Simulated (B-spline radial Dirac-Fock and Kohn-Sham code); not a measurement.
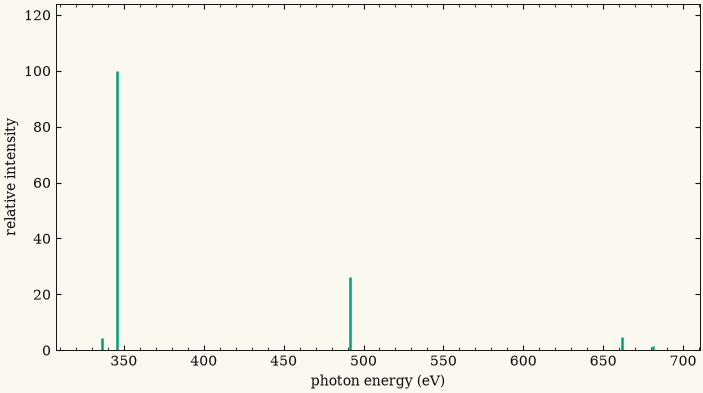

Fig. 1. X-ray emission lines that fill an N5 (4d5/2) hole, as sticks. Multiplet splitting by the open shell is left out. Species: Th²⁺ ([Rn] 5f1 6d1). Method: independent-particle rates on relativistic LDA orbitals of the hole state (multipoles to L = 3), energies from Dirac–Fock ΔSCF (computed with a B-spline radial code). Widths ruled by Coster–Kronig decay come out up to twice the measured ones in this model.

The strongest line is N5-N7 at 345.6 eV with 73.1 % of the photons, then N5-O3 at 491.4 eV (19 %), N5-P3 at 661.9 eV (3.3 %), N5-N6 at 336.4 eV (3.3 %), N5-O7 at 681.4 eV (0.99 %). The hole has a width of 6.43 eV and a fluorescence yield of 4.31 × 10⁻⁴.
